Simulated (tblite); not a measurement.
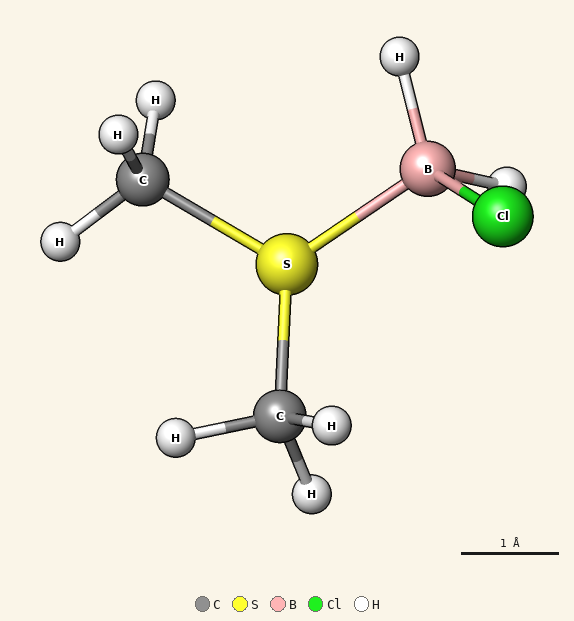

Fig. 1: The starting structure (ball-and-stick view, seen at a tilt).

**Geometry relaxation of C2H8BClS (part 1 of 4)**

System: C2H8BClS, SMILES C[S+](C)[BH2-]Cl.
Method: GFN2-xTB geometry optimisation, gas phase (tblite 0.8.0).

It belongs to a series of runs on one base structure; here: H on B replaced by Cl.

### Log
```
step      E/eV     max force
  0    -472.79498    3.605
  1    -473.27153    2.497
  2    -473.50145    1.329
  3    -473.58176    0.833
  4    -473.64166    0.540
  5    -473.67014    0.470
  6    -473.69849    0.575
  7    -473.73207    0.570
  8    -473.77394    0.588
  9    -473.81539    0.455
 10    -473.84882    0.397
 11    -473.87319    0.359
 12    -473.89218    0.355
 13    -473.91019    0.337
 14    -473.92844    0.330
 15    -473.94440    0.287
 16    -473.95582    0.222
 17    -473.96382    0.283
 18    -473.97050    0.240
 19    -473.97700    0.177
 20    -473.98205    0.178
 21    -473.98515    0.140
 22    -473.98717    0.139
 23    -473.98868    0.096
 24    -473.99028    0.083
 25    -473.99162    0.076
 26    -473.99262    0.087
 27    -473.99366    0.098
 28    -473.99520    0.111
 29    -473.99737    0.125
 30    -473.99987    0.133
 31    -474.00235    0.132
 32    -474.00514    0.142
 33    -474.00882    0.201
 34    -474.01332    0.216
 35    -474.01795    0.195
 36    -474.02228    0.197
 37    -474.02648    0.175
 38    -474.03142    0.184
 39    -474.03709    0.201
 40    -474.04204    0.192
 41    -474.04453    0.192
 42    -474.04871    0.299
 43    -474.05235    0.217
 44    -474.06297    0.187
 45    -474.07011    0.212
 46    -474.07819    0.260
 47    -474.08383    0.286
 48    -474.09149    0.297
 49    -474.10038    0.283
 50    -474.11304    0.285
 51    -474.12356    0.201
 52    -474.12868    0.151
 53    -474.13200    0.168
 54    -474.13600    0.171
 55    -474.13975    0.157
 56    -474.14205    0.138
 57    -474.14346    0.092
 58    -474.14456    0.091
 59    -474.14536    0.073
 60    -474.14585    0.045
 61    -474.14604    0.027
 62    -474.14614    0.025
 63    -474.14625    0.027
 64    -474.14639    0.036
 65    -474.14657    0.039
 66    -474.14680    0.042
 67    -474.14701    0.041
 68    -474.14718    0.042
 69    -474.14734    0.042
 70    -474.14753    0.044
 71    -474.14772    0.034
 72    -474.14787    0.025
 73    -474.14795    0.027
 74    -474.14802    0.022
 75    -474.14809    0.019
 76    -474.14815    0.011
 77    -474.14818    0.012
 78    -474.14819    0.012
 79    -474.14821    0.011
 80    -474.14825    0.012
 81    -474.14831    0.017
 82    -474.14840    0.022
 83    -474.14849    0.024
 84    -474.14856    0.022
 85    -474.14863    0.020
 86    -474.14870    0.020
 87    -474.14876    0.022
 88    -474.14881    0.022
 89    -474.14887    0.020
 90    -474.14893    0.024
 91    -474.14900    0.022
 92    -474.14904    0.013
 93    -474.14905    0.008
```

### Trajectory as extended XYZ (Å, eV, eV/Å), 60 of the 94 frames kept, from step=0 to step=93
```
13
Properties=species:S:1:pos:R:3:forces:R:3 step=0 energy=-472.79498
C    -1.1232   -1.3377   -0.1345   -1.8620  -1.5030  -1.7860
S    -0.0878   -0.0374    0.3977    0.4310  -0.3210   3.5650
C    -0.6370    1.5753    0.0847   -2.2060   2.2890  -1.0750
B     1.7044   -0.3206    0.1785    2.5850  -0.7790   0.0360
Cl    2.5124    0.8763   -0.9678   -0.3330  -0.0280  -0.1660
H    -2.2150   -1.1447    0.0989    1.2680  -0.1030  -0.2850
H    -0.9897   -1.5249   -1.2309   -0.3410   0.0410   0.7420
H    -0.8177   -2.2656    0.4016   -0.0880   0.8610  -0.2730
H    -1.6691    1.4901   -0.3448    0.7460   0.1830   0.1300
H    -0.7782    2.1855    1.0176    0.4900  -0.8090  -0.6390
H    -0.0102    2.1364   -0.6260   -0.0310  -0.3700   0.2620
H     1.8882   -1.4630   -0.1594   -0.2810   0.3800  -0.2030
H     2.2185   -0.1694    1.2666   -0.3790   0.1580  -0.3070
13
Properties=species:S:1:pos:R:3:forces:R:3 step=2 energy=-473.50145
C    -1.1649   -1.3749   -0.1760    0.5140   0.3850   0.3110
S    -0.0911   -0.0443    0.5217   -0.5990   0.0390   1.1860
C    -0.6890    1.6311    0.0575    0.2470  -0.4510   0.0710
B     1.7923   -0.3423    0.1774    0.6610   0.0930  -0.0720
Cl    2.4992    0.8749   -0.9747   -0.2730  -0.0540  -0.1250
H    -2.1821   -1.1472    0.0887   -0.2690   0.0510  -0.1120
H    -1.0010   -1.5252   -1.2212   -0.0440   0.0100  -0.5310
H    -0.8228   -2.2381    0.3902   -0.0690  -0.0260  -0.1010
H    -1.6627    1.4965   -0.3498   -0.6220   0.0770  -0.4270
H    -0.7626    2.1626    0.9987    0.0960   0.0880   0.0250
H    -0.0090    2.1259   -0.6209    0.1580  -0.0940  -0.1400
H     1.8797   -1.4553   -0.1699   -0.0330  -0.2310  -0.3330
H     2.2097   -0.1631    1.2605    0.2350   0.1130   0.2490
13
Properties=species:S:1:pos:R:3:forces:R:3 step=3 energy=-473.58176
C    -1.1631   -1.3748   -0.1781    0.5080   0.5920   0.2930
S    -0.1038   -0.0449    0.5703   -0.5060   0.0650   0.5060
C    -0.6945    1.6334    0.0535    0.1840  -0.6850   0.1310
B     1.8232   -0.3449    0.1758    0.2180   0.1210   0.0030
Cl    2.4912    0.8735   -0.9786   -0.2650  -0.0550  -0.1010
H    -2.1808   -1.1467    0.0843   -0.2890   0.0370  -0.1200
H    -1.0042   -1.5251   -1.2298    0.0260   0.1240  -0.3040
H    -0.8252   -2.2330    0.3858   -0.0200  -0.2210  -0.0300
H    -1.6738    1.4993   -0.3593   -0.3510   0.0860  -0.2950
H    -0.7575    2.1597    0.9954    0.0140   0.2110   0.0480
H    -0.0056    2.1219   -0.6226    0.1260  -0.1740  -0.1180
H     1.8773   -1.4583   -0.1787   -0.0050  -0.1840  -0.2910
H     2.2125   -0.1596    1.2642    0.3600   0.0820   0.2760
13
Properties=species:S:1:pos:R:3:forces:R:3 step=5 energy=-473.67014
C    -1.1469   -1.3520   -0.1728    0.0120   0.1350   0.1070
S    -0.1378   -0.0432    0.6462   -0.1070   0.0220  -0.1620
C    -0.7007    1.6109    0.0532   -0.0290  -0.2280   0.1010
B     1.8685   -0.3462    0.1773   -0.1610  -0.0410   0.1850
Cl    2.4676    0.8693   -0.9878   -0.2570  -0.0460  -0.0380
H    -2.1858   -1.1454    0.0716    0.0300  -0.0050  -0.1580
H    -1.0055   -1.5145   -1.2432    0.1520   0.3610   0.2600
H    -0.8293   -2.2356    0.3777   -0.0490  -0.0360  -0.1340
H    -1.6930    1.5072   -0.3799    0.1660   0.0390  -0.0030
H    -0.7515    2.1651    0.9890   -0.0830   0.1480  -0.1770
H     0.0014    2.1028   -0.6267   -0.0570  -0.4530   0.0800
H     1.8739   -1.4656   -0.2015    0.0070   0.1140  -0.0990
H     2.2346   -0.1523    1.2791    0.3760  -0.0100   0.0380
13
Properties=species:S:1:pos:R:3:forces:R:3 step=6 energy=-473.69849
C    -1.1392   -1.3384   -0.1665   -0.2230  -0.1570  -0.0310
S    -0.1545   -0.0417    0.6692    0.1430  -0.0430  -0.1190
C    -0.7027    1.5943    0.0566   -0.1450   0.1050   0.0190
B     1.8802   -0.3475    0.1834   -0.2010  -0.0720   0.1910
Cl    2.4511    0.8662   -0.9924   -0.2530  -0.0380   0.0020
H    -2.1875   -1.1450    0.0621    0.1030   0.0040  -0.1250
H    -1.0014   -1.4998   -1.2412    0.2100   0.4130   0.3400
H    -0.8323   -2.2381    0.3706   -0.0500   0.0700  -0.1480
H    -1.6960    1.5114   -0.3882    0.2550  -0.0220   0.0810
H    -0.7518    2.1720    0.9815   -0.0990   0.0850  -0.2140
H     0.0023    2.0821   -0.6259   -0.0430  -0.4920   0.0910
H     1.8729   -1.4653   -0.2132    0.0000   0.1980   0.0020
H     2.2546   -0.1498    1.2863    0.3030  -0.0530  -0.0890
13
Properties=species:S:1:pos:R:3:forces:R:3 step=8 energy=-473.77394
C    -1.1316   -1.3124   -0.1497   -0.3730  -0.4230  -0.1670
S    -0.1875   -0.0419    0.7258    0.4670  -0.1580   0.1600
C    -0.7141    1.5575    0.0679   -0.1600   0.5120  -0.0850
B     1.8957   -0.3534    0.2104   -0.1970  -0.0030   0.0280
Cl    2.3887    0.8559   -1.0037   -0.2180   0.0250   0.0930
H    -2.1899   -1.1423    0.0300   -0.0180   0.0660   0.0420
H    -0.9737   -1.4321   -1.2194    0.3210   0.3710   0.0670
H    -0.8432   -2.2414    0.3431   -0.0160   0.0720  -0.0410
H    -1.6925    1.5185   -0.4063    0.0830  -0.2200   0.1210
H    -0.7601    2.1971    0.9495   -0.0950   0.0200  -0.0860
H     0.0058    1.9949   -0.6211    0.1840  -0.3140  -0.0830
H     1.8702   -1.4523   -0.2426   -0.0330   0.1890   0.2470
H     2.3278   -0.1475    1.2985    0.0540  -0.1350  -0.2970
13
Properties=species:S:1:pos:R:3:forces:R:3 step=9 energy=-473.81539
C    -1.1349   -1.3059   -0.1418   -0.1900  -0.2500  -0.1420
S    -0.1950   -0.0457    0.7562    0.3650  -0.1310   0.2380
C    -0.7224    1.5458    0.0740    0.0150   0.3670  -0.0860
B     1.8948   -0.3562    0.2275   -0.1630   0.0820  -0.0750
Cl    2.3464    0.8505   -1.0076   -0.1800   0.0930   0.1080
H    -2.1930   -1.1390    0.0124   -0.1390   0.0910   0.1210
H    -0.9481   -1.3816   -1.2045    0.3190   0.2790  -0.1340
H    -0.8500   -2.2430    0.3261   -0.0010  -0.0480   0.0320
H    -1.6880    1.5167   -0.4134   -0.1090  -0.3060   0.0730
H    -0.7685    2.2138    0.9287   -0.0590   0.0480   0.0420
H     0.0123    1.9348   -0.6205    0.2840  -0.1380  -0.1730
H     1.8682   -1.4396   -0.2530   -0.0600   0.0630   0.3260
H     2.3735   -0.1501    1.2981   -0.0830  -0.1500  -0.3320
13
Properties=species:S:1:pos:R:3:forces:R:3 step=11 energy=-473.87319
C    -1.1451   -1.3045   -0.1367    0.2000   0.1760  -0.0410
S    -0.1875   -0.0560    0.7970   -0.0860   0.0320   0.2040
C    -0.7268    1.5415    0.0795    0.2230  -0.1430  -0.0660
B     1.8751   -0.3535    0.2477   -0.1110   0.1420  -0.1570
Cl    2.2786    0.8504   -1.0069   -0.1030   0.2180   0.0190
H    -2.2053   -1.1293   -0.0047   -0.0400   0.0710   0.1100
H    -0.8938   -1.2950   -1.1878    0.1360   0.0750  -0.1440
H    -0.8596   -2.2512    0.3045   -0.0360  -0.1060  -0.0040
H    -1.6855    1.4949   -0.4170   -0.1230  -0.3320   0.0570
H    -0.7841    2.2423    0.9032    0.0660   0.0360   0.0660
H     0.0357    1.8443   -0.6281    0.1870   0.1170  -0.1250
H     1.8619   -1.4203   -0.2466   -0.1110  -0.2070   0.2710
H     2.4320   -0.1631    1.2782   -0.2030  -0.0790  -0.1890
13
Properties=species:S:1:pos:R:3:forces:R:3 step=13 energy=-473.91019
C    -1.1428   -1.3011   -0.1411    0.2170   0.2310   0.1150
S    -0.1788   -0.0598    0.8182   -0.2450   0.1140   0.0450
C    -0.7150    1.5409    0.0754    0.0840  -0.2820   0.0380
B     1.8491   -0.3428    0.2432   -0.1210  -0.0300  -0.1110
Cl    2.2459    0.8684   -1.0029   -0.0760   0.1850  -0.0830
H    -2.2098   -1.1197   -0.0006    0.2570   0.0280  -0.0260
H    -0.8589   -1.2536   -1.1882   -0.0410  -0.0280   0.0450
H    -0.8657   -2.2594    0.2958   -0.0620   0.0840  -0.1480
H    -1.6870    1.4569   -0.4079    0.1720  -0.2080   0.1030
H    -0.7865    2.2537    0.8968    0.1400  -0.1020  -0.1520
H     0.0594    1.8182   -0.6404   -0.0630   0.1260   0.0330
H     1.8505   -1.4246   -0.2165   -0.1440  -0.1750   0.0770
H     2.4354   -0.1764    1.2505   -0.1180   0.0560   0.0630
13
Properties=species:S:1:pos:R:3:forces:R:3 step=14 energy=-473.92844
C    -1.1353   -1.2934   -0.1414    0.1310   0.1410   0.1080
S    -0.1814   -0.0584    0.8322   -0.1400   0.0870  -0.0290
C    -0.7066    1.5340    0.0733    0.0070  -0.1920   0.0660
B     1.8352   -0.3381    0.2360   -0.1020  -0.1190  -0.0140
Cl    2.2300    0.8831   -1.0031   -0.0780   0.0910  -0.0900
H    -2.2048   -1.1142    0.0021    0.3170   0.0330  -0.0850
H    -0.8446   -1.2376   -1.1895   -0.0860  -0.0330   0.1510
H    -0.8700   -2.2610    0.2887   -0.0290   0.1660  -0.1770
H    -1.6845    1.4319   -0.4006    0.2620  -0.1290   0.0920
H    -0.7827    2.2551    0.8911    0.1450  -0.1490  -0.2240
H     0.0698    1.8133   -0.6462   -0.1830   0.0570   0.1110
H     1.8406   -1.4332   -0.1987   -0.1580  -0.0650  -0.0240
H     2.4300   -0.1812    1.2384   -0.0840   0.1120   0.1140
13
Properties=species:S:1:pos:R:3:forces:R:3 step=16 energy=-473.95582
C    -1.1164   -1.2722   -0.1357   -0.0200  -0.0480  -0.0250
S    -0.1934   -0.0535    0.8623    0.2140  -0.0540  -0.0190
C    -0.6947    1.5112    0.0744   -0.0380   0.0430   0.0300
B     1.8142   -0.3375    0.2298   -0.0370  -0.0900   0.1480
Cl    2.1940    0.9060   -1.0087   -0.0700  -0.1290  -0.0120
H    -2.1842   -1.1028   -0.0022    0.1240   0.0970  -0.0820
H    -0.8244   -1.2072   -1.1825   -0.0380   0.0130   0.1370
H    -0.8776   -2.2559    0.2666    0.0960   0.1230  -0.0840
H    -1.6701    1.3895   -0.3896    0.1200  -0.0550  -0.0060
H    -0.7703    2.2532    0.8688    0.0910  -0.0750  -0.0970
H     0.0763    1.7978   -0.6490   -0.1830  -0.0470   0.0850
H     1.8167   -1.4467   -0.1789   -0.1570   0.0920  -0.1160
H     2.4256   -0.1815    1.2272   -0.1020   0.1300   0.0400
13
Properties=species:S:1:pos:R:3:forces:R:3 step=17 energy=-473.96382
C    -1.1104   -1.2649   -0.1327   -0.0140  -0.0430  -0.0490
S    -0.1939   -0.0534    0.8734    0.2690  -0.0860   0.0170
C    -0.6925    1.5022    0.0768   -0.0240   0.0450   0.0190
B     1.8073   -0.3399    0.2338   -0.0310  -0.0170   0.1320
Cl    2.1771    0.9085   -1.0115   -0.0480  -0.1800   0.0180
H    -2.1756   -1.0968   -0.0080   -0.0060   0.1220  -0.0410
H    -0.8172   -1.1928   -1.1755    0.0120   0.0290   0.0300
H    -0.8782   -2.2518    0.2560    0.1340   0.0290  -0.0160
H    -1.6627    1.3763   -0.3879   -0.0130  -0.0600  -0.0420
H    -0.7653    2.2528    0.8575    0.0580   0.0010   0.0250
H     0.0737    1.7854   -0.6474   -0.0860  -0.0340  -0.0020
H     1.8057   -1.4472   -0.1782   -0.1400   0.0880  -0.1030
H     2.4276   -0.1782    1.2260   -0.1130   0.1060   0.0130
13
Properties=species:S:1:pos:R:3:forces:R:3 step=19 energy=-473.97700
C    -1.1013   -1.2548   -0.1295    0.0530   0.0370  -0.0110
S    -0.1782   -0.0582    0.8886    0.0960  -0.0360   0.0510
C    -0.6894    1.4888    0.0827    0.0000  -0.0430   0.0130
B     1.7890   -0.3432    0.2475   -0.0450   0.0580   0.0010
Cl    2.1458    0.9020   -1.0144    0.0250  -0.1620  -0.0110
H    -2.1638   -1.0791   -0.0188   -0.0900   0.1100   0.0360
H    -0.8010   -1.1639   -1.1634    0.0700   0.0280  -0.1600
H    -0.8712   -2.2457    0.2382    0.1180  -0.0900   0.0560
H    -1.6519    1.3494   -0.3863   -0.1460  -0.0550  -0.0210
H    -0.7555    2.2549    0.8419   -0.0010   0.0690   0.1630
H     0.0674    1.7609   -0.6470    0.0690   0.0170  -0.1280
H     1.7799   -1.4424   -0.1808   -0.0770   0.0180  -0.0410
H     2.4260   -0.1681    1.2237   -0.0730   0.0500   0.0510
13
Properties=species:S:1:pos:R:3:forces:R:3 step=20 energy=-473.98205
C    -1.0970   -1.2518   -0.1297    0.0660   0.0450   0.0020
S    -0.1663   -0.0612    0.8914   -0.0540   0.0160   0.0380
C    -0.6879    1.4847    0.0850    0.0090  -0.0430   0.0020
B     1.7789   -0.3434    0.2522   -0.0390   0.0420  -0.0480
Cl    2.1378    0.8952   -1.0154    0.0500  -0.1140  -0.0560
H    -2.1600   -1.0690   -0.0208   -0.0320   0.0720   0.0530
H    -0.7951   -1.1561   -1.1627    0.0680   0.0240  -0.1630
H    -0.8642   -2.2444    0.2337    0.0720  -0.0700   0.0470
H    -1.6502    1.3367   -0.3849   -0.1140  -0.0290   0.0300
H    -0.7505    2.2553    0.8411   -0.0260   0.0340   0.1400
H     0.0649    1.7569   -0.6496    0.0680   0.0100  -0.1140
H     1.7669   -1.4403   -0.1818   -0.0390  -0.0090  -0.0090
H     2.4184   -0.1620    1.2238   -0.0280   0.0230   0.0790
```

The GFN2-xTB geometry optimisation behind this (13 atoms in its input) took 0.75 s of wall time on one thread of Intel Xeon at 2.7 GHz, with a peak memory of 0.18 GiB. The host was shared, so the time is rough.
